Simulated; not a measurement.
**H2O on Al(110), hollow start, 2x2 cell: photoemission fingerprints**

Wanted: core-level shifts and unfolded surface bands for H2O on Al(110), hollow start, 2x2 cell.

Program: an electronic-structure code. Level of theory: DFT, PBE, plane-wave PAW, default files, scalar-relativistic. Results are calculated unless marked as measured.

### Step 1. The structure

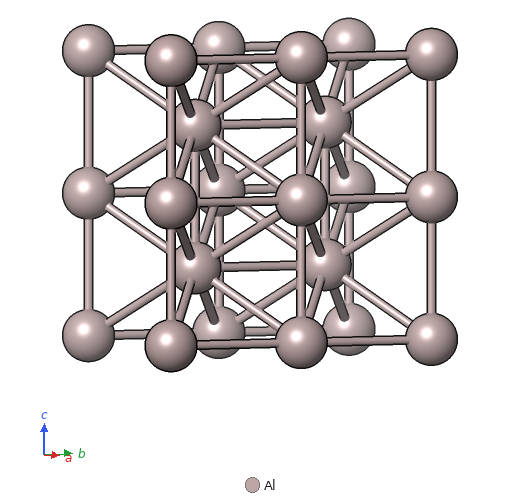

Start, viewed from the side, with the c axis up; aluminium light grey. 1×2×1 cells are drawn. Some periodic images of atoms are drawn too.

The cell holds 5 atoms: 5 Al. Cell: a = 4.040 Å, b = 2.857 Å, c = 20.713 Å, α = 90.0°, β = 90.0°, γ = 90.0°. It derives from Al. Vacuum lies along c.

### Step 2. The clean face

The clean face is the reference for what the added atoms change.

File input.yaml:

```yaml
crystal:
  lattice:
    - [4.04, 0.0, 0.0]
    - [0.0, 2.856711396, 0.0]
    - [0.0, 0.0, 20.713422792]
  atoms:
    - { symbol: Al, position: [0.0, 0.0, 0.637915951] }
    - { symbol: Al, position: [0.5, 0.5, 0.568957975] }
    - { symbol: Al, position: [0.0, 0.0, 0.5] }
    - { symbol: Al, position: [0.5, 0.5, 0.431042025] }
    - { symbol: Al, position: [0.0, 0.0, 0.362084049] }
kpoints:
  mp_grid: { grid: [10, 14, 1] }
scf:
  occupations: { method: fermi_dirac, width: 0.05 }
  n_extra_bands: 12
hamiltonian:
  xc: pbe
  pseudopotentials: { kind: paw }
output:
  forces: true
  write_potential: true
  volumetric_format: []
  dos:
    projected: true
    de: 0.05
    e_range: [-30, 12]
    method: { smearing: { sigma: 0.1, scheme: gaussian } }
efield:
  axis: 3
  dipole_correction: true
relax:
  f_tol: 0.03
  max_steps: 50
  constraints: [{ sites: [2, 3, 4] }]
```

Started as:

```sh
$ dft run input.yaml --threads 4 --pin off --max-ram 12288MiB --backend cpu --events-out ev --progress --plain --runs-dir out
```

Numbers of over 12 decimals in the logs are rounded to 6 here.

Output:

```text
scf.n_extra_bands = 12 over 8 filled bands (N_el = 15.0): the run solves 20 bands
Engine: dft, aarch64-unknown-linux-gnu
Pseudopotentials: kind: paw
Pseudopotential: Al, paw, valence charge 3, recommended cutoff 420 eV (normal), Al.paw
Functional definition: PBE
  parameter kappa = 0.804
  parameter beta = 0.066725
  exchange = pbe_x(kappa = kappa, mu = beta*pi^2/3)
  correlation = pbe_c(beta = beta)
Crystal: 5 atoms, lattice volume = 239.056 Å³
Basis set: ecut = 420 eV, 4701 PW (Γ), exchange–correlation on 60×40×288 points (8 copies of the dense FFT grid, shifted against one another)
Bands: 20, of which v1, the nominal top of the filled ones, is band 8 counted from 1 (7 counted from 0)
Symmetry: 4 space group operations
k-points: 48 of 140
Non-local potential: Al, projectors of the file, l = 0: 2, l = 1: 2, l = 2: 1
PAW form: soft (Blöchl's): semilocal exchange-correlation on the pseudo side does not see the compensation charge
PAW one-centre angular grid: Al, 110 points (default); XC on 64 Gauss nodes
Initial density: superposition of atomic densities (neutral atoms: chi_scale 0, normalization atom), corrected by the library's trained network
Initial wavefunctions: pseudopotential atomic-orbital guess
Functional: x = pbe(κ = 0.804, μ = 0.219515), c = pbe(β = 0.066725)
SCF iter   1: F=—  HF=-2686.119539 eV  |F-HF|=—  |Δ(HF+E_count)|=         —  Δρ=1.16e-3  dr2=7.16e-3  ethr=1.77e-3  p=0.000 e·Å  D=2.50e-14 V/Å  ΔV_dip=-0.00 eV  dr2_dipole=3.52e-9  V_vac-E_F(+/−)=3.93/3.93 eV  ⟨swp⟩=8.6  Hψ=6964  notcnv=0  defer=47
efield: sawtooth ramp at fractional position 0.9500 (placed from the atoms, in the widest stretch of the axis that holds none; the zero of the levels goes with the place), width 0.1000; the density the first Hamiltonian is built on has a dipole p = 0.000 e·Å; the dipole correction subtracts the counter field D = 2.50e-14 V/Å, which shifts the + side's vacuum level by -0.00 eV against the − side's; the planar-averaged density in the ramp window peaks in size at 6.9e-5 e/Å³
preconditioner: auto → LDOS  [metal: Δε(μ)=0.082 eV  Ē_g=8.169 eV  σ=0.050 eV  W_gap=0.37  n_scr=20 (ndim 8)  ℏωp=9.3 eV  f_vac=0.499  D(μ)=1.21/eV (n_scr^D=6)  β→1.0]
SCF iter   2: F=—  HF=-2686.120031 eV  |F-HF|=—  |Δ(HF+E_count)|=   4.92e-4  Δρ=3.15e-4  dr2=1.13e-3  ethr=4.77e-5  p=0.000 e·Å  D=2.54e-6 V/Å  ΔV_dip=-0.00 eV  dr2_dipole=2.11e-8  V_vac-E_F(+/−)=3.91/3.91 eV  ⟨swp⟩=3.1  Hψ=2027  notcnv=0  defer=195
SCF iter   3: F=—  HF=-2686.120002 eV  |F-HF|=—  |Δ(HF+E_count)|=   2.91e-5  Δρ=1.07e-4  dr2=3.22e-4  ethr=7.50e-6  p=0.000 e·Å  D=3.57e-6 V/Å  ΔV_dip=-0.00 eV  dr2_dipole=6.88e-9  V_vac-E_F(+/−)=3.94/3.94 eV  ⟨swp⟩=1.9  Hψ=959  notcnv=0  defer=195
iter 4 did not close the SCF: its close was put off for the readings that it lacked (scf_convergence_deferred on its scf_iter line)
SCF iter   4: F=-2686.119968 eV  HF=-2686.119979 eV  |F-HF|=1.07e-5  |Δ(HF+E_count)|=   2.34e-5  Δρ=4.16e-5  dr2=1.68e-5  ethr=2.15e-6  p=0.000 e·Å  D=1.81e-7 V/Å  ΔV_dip=-0.00 eV  dr2_dipole=4.38e-10  V_vac-E_F(+/−)=3.93/3.93 eV  ⟨swp⟩=1.5  Hψ=871  notcnv=0  defer=195
iter 5 did not close the SCF: its close was put off for the readings that it lacked (scf_convergence_deferred on its scf_iter line)
SCF iter   5: F=-2686.119977 eV  HF=-2686.119977 eV  |F-HF|=2.89e-7  |Δ(HF+E_count)|=   1.55e-6  Δρ=1.11e-5  dr2=8.88e-7  ethr=1.12e-7  p=-0.000 e·Å  D=-7.37e-8 V/Å  ΔV_dip=0.00 eV  dr2_dipole=9.14e-13  V_vac-E_F(+/−)=3.93/3.93 eV  ⟨swp⟩=2.0  Hψ=983  notcnv=0  defer=195
SCF iter   6: F=-2686.119977 eV  HF=-2686.119977 eV  |F-HF|=8.60e-9  |Δ(HF+E_count)|=   1.55e-7  Δρ=1.70e-6  dr2=2.52e-8  ethr=5.92e-9  p=0.000 e·Å  D=1.23e-8 V/Å  ΔV_dip=-0.00 eV  dr2_dipole=2.39e-11  V_vac-E_F(+/−)=3.93/3.93 eV  ⟨swp⟩=13.7  Hψ=6762  notcnv=0
SCF 1 converged in 6 iterations: F = -2686.119977 eV  dr2 = 2.52e-8
  greatest PAW one-centre occupation: 0.486 electrons in one spin orbital (limit 2), on the Al atom at site 0 (counted from 0), in its partial waves of l = 0
relax step   1: F+E_penalty+E_count = -2686.11997722 eV  Δ(F+E_penalty+E_count) = +0.000e0 eV  max|allowed force component| = 2.312e-1 eV/Å  Δτ_max = 0.0000 Å  (6 SCF iters, dr2 threshold 2.25e-5 eV, accepted)
Initial density: handed on by an earlier stage of this run
Initial wavefunctions: those handed on with the density
iter 1 solved again at ethr=8.52e-5 eV; its pass at ethr=3.10e-3 eV (dr2=1.28e-2 eV) is discarded
SCF iter   1: F=—  HF=-2686.130650 eV  |F-HF|=—  |Δ(HF+E_count)|=         —  Δρ=1.25e-3  dr2=1.80e-2  ethr=8.52e-5  p=0.000 e·Å  D=4.06e-9 V/Å  ΔV_dip=-0.00 eV  dr2_dipole=3.64e-4  V_vac-E_F(+/−)=3.95/3.95 eV  ⟨swp⟩=2.2  Hψ=4997  notcnv=0  defer=211
efield: sawtooth ramp at fractional position 0.9500 (handed on by an earlier solve), width 0.1000; the density the first Hamiltonian is built on has a dipole p = 0.000 e·Å; the dipole correction subtracts the counter field D = 4.06e-9 V/Å, which shifts the + side's vacuum level by -0.00 eV against the − side's; the planar-averaged density in the ramp window peaks in size at 1.9e-6 e/Å³
eigensolver tolerance schedule calibrated: the retry pair's looser diagonalisation under-reported the residual by θ = 0.29 (0.19/decade); ethr = c·dr2/N_el runs at the constant in force after the calibration composes with the one it found (an armed cap, an earlier calibration), c = 2.9e-2
preconditioner: auto → LDOS  [metal: Δε(μ)=0.035 eV  Ē_g=8.217 eV  σ=0.050 eV  W_gap=0.17  n_scr=20 (ndim 8)  ℏωp=9.3 eV  f_vac=0.505  D(μ)=1.21/eV (n_scr^D=6)  β→1.0]
SCF iter   2: F=—  HF=-2686.129949 eV  |F-HF|=—  |Δ(HF+E_count)|=   7.00e-4  Δρ=9.30e-4  dr2=1.38e-2  ethr=3.48e-5  p=0.004 e·Å  D=3.35e-3 V/Å  ΔV_dip=-0.07 eV  dr2_dipole=3.40e-5  V_vac-E_F(+/−)=3.86/3.93 eV  ⟨swp⟩=2.1  Hψ=1500  notcnv=0  defer=211
SCF iter   3: F=—  HF=-2686.127578 eV  |F-HF|=—  |Δ(HF+E_count)|=   2.37e-3  Δρ=1.44e-4  dr2=3.76e-4  ethr=2.67e-5  p=-0.002 e·Å  D=-1.15e-3 V/Å  ΔV_dip=0.02 eV  dr2_dipole=1.05e-4  V_vac-E_F(+/−)=3.96/3.94 eV  ⟨swp⟩=2.4  Hψ=1300  notcnv=0  defer=211
SCF iter   4: F=—  HF=-2686.127764 eV  |F-HF|=—  |Δ(HF+E_count)|=   1.86e-4  Δρ=4.88e-5  dr2=3.88e-5  ethr=7.25e-7  p=-0.001 e·Å  D=-4.56e-4 V/Å  ΔV_dip=0.01 eV  dr2_dipole=1.78e-5  V_vac-E_F(+/−)=3.95/3.94 eV  ⟨swp⟩=2.4  Hψ=1279  notcnv=0  defer=211
SCF iter   5: F=-2686.127766 eV  HF=-2686.127766 eV  |F-HF|=2.83e-7  |Δ(HF+E_count)|=   1.84e-6  Δρ=9.88e-6  dr2=4.35e-7  ethr=6.45e-9  p=-0.001 e·Å  D=-7.66e-4 V/Å  ΔV_dip=0.02 eV  dr2_dipole=2.08e-10  V_vac-E_F(+/−)=3.96/3.94 eV  ⟨swp⟩=14.7  Hψ=7005  notcnv=0
SCF 2 converged in 5 iterations: F = -2686.127766 eV  dr2 = 4.35e-7
  greatest PAW one-centre occupation: 0.486 electrons in one spin orbital (limit 2), on the Al atom at site 4 (counted from 0), in its partial waves of l = 0
relax step   2: F+E_penalty+E_count = -2686.12776637 eV  Δ(F+E_penalty+E_count) = -7.789e-3 eV  max|allowed force component| = 7.217e-2 eV/Å  Δτ_max = 0.1059 Å  (5 SCF iters, dr2 threshold 3.34e-6 eV, accepted)
SCF iter   1: F=—  HF=-2686.129498 eV  |F-HF|=—  |Δ(HF+E_count)|=         —  Δρ=3.89e-4  dr2=1.83e-3  ethr=1.05e-4  p=-0.001 e·Å  D=-7.66e-4 V/Å  ΔV_dip=0.02 eV  dr2_dipole=4.94e-5  V_vac-E_F(+/−)=3.95/3.94 eV  ⟨swp⟩=2.9  Hψ=2610  notcnv=0  defer=206
efield: sawtooth ramp at fractional position 0.9500 (handed on by an earlier solve), width 0.1000; the density the first Hamiltonian is built on has a dipole p = -0.001 e·Å; the dipole correction subtracts the counter field D = -7.66e-4 V/Å, which shifts the + side's vacuum level by +0.02 eV against the − side's; the planar-averaged density in the ramp window peaks in size at 1.8e-6 e/Å³
preconditioner: auto → LDOS  [metal: Δε(μ)=0.084 eV  Ē_g=8.183 eV  σ=0.050 eV  W_gap=0.40  n_scr=20 (ndim 8)  ℏωp=9.3 eV  f_vac=0.502  D(μ)=1.20/eV (n_scr^D=6)  β→1.0]
SCF iter   2: F=—  HF=-2686.129417 eV  |F-HF|=—  |Δ(HF+E_count)|=   8.14e-5  Δρ=2.93e-4  dr2=1.80e-3  ethr=1.22e-5  p=-0.002 e·Å  D=-1.87e-3 V/Å  ΔV_dip=0.04 eV  dr2_dipole=4.84e-5  V_vac-E_F(+/−)=3.98/3.94 eV  ⟨swp⟩=2.5  Hψ=1768  notcnv=0  defer=206
SCF iter   3: F=—  HF=-2686.129141 eV  |F-HF|=—  |Δ(HF+E_count)|=   2.75e-4  Δρ=4.24e-5  dr2=3.10e-5  ethr=1.20e-5  p=-0.001 e·Å  D=-5.50e-4 V/Å  ΔV_dip=0.01 eV  dr2_dipole=7.82e-6  V_vac-E_F(+/−)=3.95/3.94 eV  ⟨swp⟩=1.9  Hψ=909  notcnv=0  defer=206
SCF iter   4: F=—  HF=-2686.129349 eV  |F-HF|=—  |Δ(HF+E_count)|=   2.08e-4  Δρ=2.29e-5  dr2=9.90e-6  ethr=2.07e-7  p=-0.001 e·Å  D=-6.30e-4 V/Å  ΔV_dip=0.01 eV  dr2_dipole=1.38e-6  V_vac-E_F(+/−)=3.95/3.94 eV  ⟨swp⟩=2.3  Hψ=1063  notcnv=0  defer=206
SCF iter   5: F=—  HF=-2686.129348 eV  |F-HF|=—  |Δ(HF+E_count)|=   1.23e-6  Δρ=6.53e-6  dr2=4.98e-7  ethr=6.60e-8  p=-0.001 e·Å  D=-6.02e-4 V/Å  ΔV_dip=0.01 eV  dr2_dipole=1.82e-8  V_vac-E_F(+/−)=3.95/3.94 eV  ⟨swp⟩=1.5  Hψ=862  notcnv=0  defer=206
SCF iter   6: F=-2686.129348 eV  HF=-2686.129348 eV  |F-HF|=1.70e-8  |Δ(HF+E_count)|=   7.66e-8  Δρ=1.76e-6  dr2=2.95e-8  ethr=6.67e-10  p=-0.001 e·Å  D=-5.95e-4 V/Å  ΔV_dip=0.01 eV  dr2_dipole=1.42e-9  V_vac-E_F(+/−)=3.95/3.94 eV  ⟨swp⟩=14.2  Hψ=6282  notcnv=0
SCF 3 converged in 6 iterations: F = -2686.129348 eV  dr2 = 2.95e-8
relax step   3: F+E_penalty+E_count = -2686.12934829 eV  Δ(F+E_penalty+E_count) = -1.582e-3 eV  max|allowed force component| = 9.191e-3 eV/Å  Δτ_max = 0.0261 Å  (6 SCF iters, accepted)
NSCF: frozen V_eff on 48 k-points
the search or the solves at the SCF's close seem to have found levels that the self-consistency loop had missed (the run counts 1). By its estimate they hold under 1e-12 electrons; where the run keeps them, the occupations were computed again with them
WARN: The output density's exchange-correlation potential varies sharply where the density is thin. Do not read a vacuum level from v_tot or v_xc, or from such a field of the output density. On a cell that repeats whose density bears no net charge and no dipole along the vacuum's axis use v_es (v_loc + v_h of the components); under efield.dipole_correction with no amplitude use v_es + v_field, which holds any externa [...]
SCF converged after 6 iterations
Free energy (F): -2686.129348 eV
Harris-Foulkes:  -2686.129348 eV  (|F-HF|=1.70e-8)
Internal energy: -2686.118474 eV  (E = F + TS)
E sigma→0 (E₀):  -2686.123911 eV
Entropy (-TS):   -0.010874 eV (-2.175 meV/atom)
Fermi energy:    0.254137 eV
Dipole field:    D = -0.000641 V/Å  (p = -0.000847 e·Å, saw-weighted, corrected)
Work function:   Φ+ = 3.9512 eV   Φ− = 3.9379 eV
Levels:          The Fermi level and band energies are counted from a zero that moves with the ramp; work functions are not
--- Per-component energies (eV) ---
  E_band       = -58.500525
  E_kinetic    = 107.408944
  E_local      = -2547.551007  (includes V_loc(G=0)·N_el)
  E_nonlocal   = 52.624563
  E_hartree    = 1243.384497
  E_xc         = -194.795620
  E_vxc        = -139.536822  (∫ρ·V_xc dr)
  E_paw        = -2336.535294  (= ΣΔE_a)
  E_vpaw       = -18.210691  (= ΣTr[D̂ρ^β])
  E_aug_tail   = -0.000011  (compensation charges beyond the density's cutoff)
  E_efield     = 0.000000  (sawtooth field / dipole correction)
  E_vefield    = -0.000167  (∫n·V_field dr)
  E_ewald      = 989.345453
  E_smearing   = -0.010874  (= −TS)
  E_closure    = -0.000000  (closes the sum)
  Σ components = -2686.129348   (vs F -2686.129348, Δ=0.00e0)
--- Forces (eV/Å), atoms counted from 1 ---
  atom   1  Al     0.00000000     0.00000000    -0.00053782
  atom   2  Al     0.00000000     0.00000000     0.00919118
  atom   3  Al     0.00000000     0.00000000    -0.15477733
  atom   4  Al     0.00000000     0.00000000    -0.07206193
  atom   5  Al     0.00000000     0.00000000     0.21816858
  max |Σ_I F_I| component: 1.73e-5 eV/Å
--- Band table (eV; the first three rows and the last of 48) ---
  k-point 0: bands = [... 4 lower, -2.2390, -0.8325, -0.6061, -0.5440, 0.9600, 1.9611, 2.2686, 3.5593, ... 8 higher]
  k-point 1: bands = [... 4 lower, -2.1544, -0.7464, -0.5216, -0.4605, 1.0451, 2.0457, 2.3444, 3.6160, ... 8 higher]
  k-point 2: bands = [... 4 lower, -1.9010, -0.5003, -0.2680, -0.2159, 1.2936, 2.2995, 2.4112, 2.5290, ... 8 higher]
  k-point 47: bands = [... 4 lower, -2.4293, -2.4273, -2.2389, -1.1171, -0.5273, 0.5844, 0.9245, 1.0878, ... 8 higher]
--- Relaxed structure (3 steps of the walk, 3 accepted, 0 SCFs on fresh bases) ---
  F+E_penalty+E_count = -2686.12934829 eV   max|allowed force component| = 9.191e-3 eV/Å
  atoms:
    - { symbol: Al, position: [0.0, 0.0, 0.634066] }
    - { symbol: Al, position: [0.5, 0.5, 0.568595] }
    - { symbol: Al, position: [0.0, 0.0, 0.5] }
    - { symbol: Al, position: [0.5, 0.5, 0.431042] }
    - { symbol: Al, position: [0.0, 0.0, 0.362084049] }
```

Run time: 15 s. Hardware: 4 threads of Arm Neoverse V1, shared host; peak memory 0.58 GiB; 57 s of CPU time.

The steps of the relaxation:

```
step  energy less that of the first step (eV)  largest force component (eV/Å)
   1                                   0.0000                          0.2312
   2                                  -0.0078                          0.0722
   3                                  -0.0094                          0.0092
```

The run keeps the 4 symmetry operations that it works with, so distortions that break them were not tested.

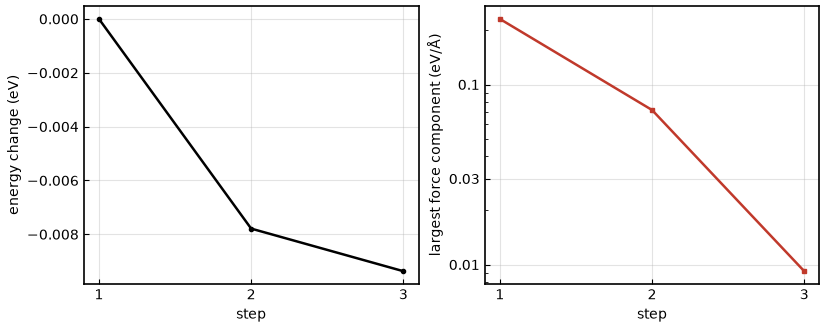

Energy and largest force along the relaxation.

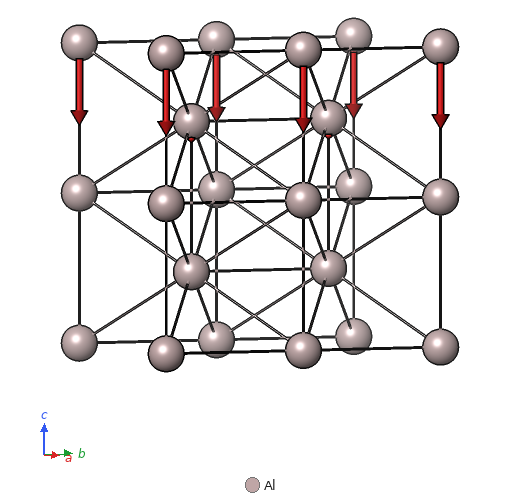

Displacements in the relaxation, exaggerated; the longest in the cell stands for 0.08 Å. 1×2×1 cells are drawn. Some periodic images of atoms are drawn too.

The atoms that moved most (Å):

```csv
atom,dx,dy,dz,length
Al1,0.000,0.000,-0.080,0.080
Al2,0.000,0.000,-0.008,0.008
```

Final coordinates:

```cif
data_structure
_symmetry_space_group_name_H-M 'P 1'
_symmetry_Int_Tables_number 1
_cell_length_a 4.0400
_cell_length_b 2.8567
_cell_length_c 20.7134
_cell_angle_alpha 90.000
_cell_angle_beta 90.000
_cell_angle_gamma 90.000
_cell_volume 239.06
loop_
_atom_site_label
_atom_site_type_symbol
_atom_site_fract_x
_atom_site_fract_y
_atom_site_fract_z
_atom_site_occupancy
Al1 Al 0.00000 0.00000 0.63407 1
Al2 Al 0.50000 0.50000 0.56860 1
Al3 Al 0.00000 0.00000 0.50000 1
Al4 Al 0.50000 0.50000 0.43104 1
Al5 Al 0.00000 0.00000 0.36208 1
```

Numbers from this step:

* free energy: -2686.1293 eV
* energy at zero smearing: -2686.1239 eV
* smearing term TS: 0.01087 eV
* Fermi energy: 0.2541 eV
* symmetry operations: 4
* zero of energy: Fermi level
* share of occupied states in no projected shell: 0.0158 of the occupied states in the window
* DOS at the Fermi level: 1.192 states/eV/cell
* work function, upper face: 3.951 eV
* work function, lower face: 3.938 eV

Maxima picked by a test of local sharpness, so broad peaks and shoulders can be missing; peaks within 0.45 eV of a curve's cut are left out. Valence peaks, by row, the first 40 of 67 rows:

```
photon energy (eV)  binding energy (eV)  height (% of the maximum within 13 eV)  main shell  its share (%)
              21.2                10.25                                   26.31       Al 3s          75.71
              21.2                  9.8                                   26.51       Al 3s          66.16
              21.2                 8.35                                   51.11       Al 3s          60.13
              21.2                 7.35                                    52.8       Al 3s          56.88
              21.2                 6.65                                   42.23       Al 3s          55.96
              21.2                 6.05                                   76.96       Al 3s          59.25
              21.2                 5.45                                   72.29       Al 3s          60.23
              21.2                  4.8                                   85.99       Al 3s          59.94
              21.2                  4.2                                   78.18       Al 3s          56.16
              21.2                  3.2                                     100       Al 3s          50.68
              21.2                  2.7                                   93.96       Al 3p          54.82
              21.2                  1.9                                   94.22       Al 3p           59.9
              21.2                 0.55                                   95.41       Al 3p          56.47
               150                10.25                                   22.28       Al 3s          66.92
               150                  9.8                                   23.11       Al 3s          56.53
               150                 8.35                                   46.39       Al 3s          52.86
               150                 7.35                                   49.14       Al 3p          50.32
               150                 6.65                                   40.07       Al 3p          50.98
               150                 6.05                                   72.21       Al 3s          52.99
               150                 5.45                                   69.11       Al 3s          52.87
               150                  4.8                                   81.22       Al 3s          52.76
               150                  4.2                                   75.08       Al 3p          51.98
               150                  3.2                                   99.64       Al 3p          57.79
               150                  2.7                                   96.61       Al 3p          63.28
               150                 1.95                                   99.81       Al 3p          68.16
               150                 0.55                                     100       Al 3p          65.11
               600                 10.3                                   30.92       Al 3s          85.78
               600                  9.8                                   29.65       Al 3s          77.92
               600                 8.35                                   54.72       Al 3s          72.41
               600                 7.35                                   55.29       Al 3s          69.59
               600                  6.6                                   43.75       Al 3s          68.77
               600                 6.05                                   80.92       Al 3s          71.37
               600                 5.45                                   76.12       Al 3s          72.52
               600                  4.8                                   90.75       Al 3s          72.22
               600                  4.2                                   80.98       Al 3s          69.25
               600                  3.2                                     100       Al 3s           64.5
               600                  2.7                                   90.76       Al 3s          59.35
               600                 1.85                                   88.15       Al 3s          54.47
               600                  0.8                                   92.01       Al 3s          62.41
               600                 0.55                                   90.95       Al 3s          57.85
```

(Part 1 of 5 ends here.)

[Logs are printed without paths, hosts, clocks, repeated set-up lines and the standing remarks that a program may print on its own settings, such as how far it seeks lower states.]

[Hosts, paths, dates, database ids (printed as entryN), source tags and the programs' standing remarks are cut or masked in the printed files.]

[Maps of the electrostatic potential energy from the program leave out the sawtooth potential of an applied field or a dipole correction, so their vacuum need not be flat; work functions include it.]
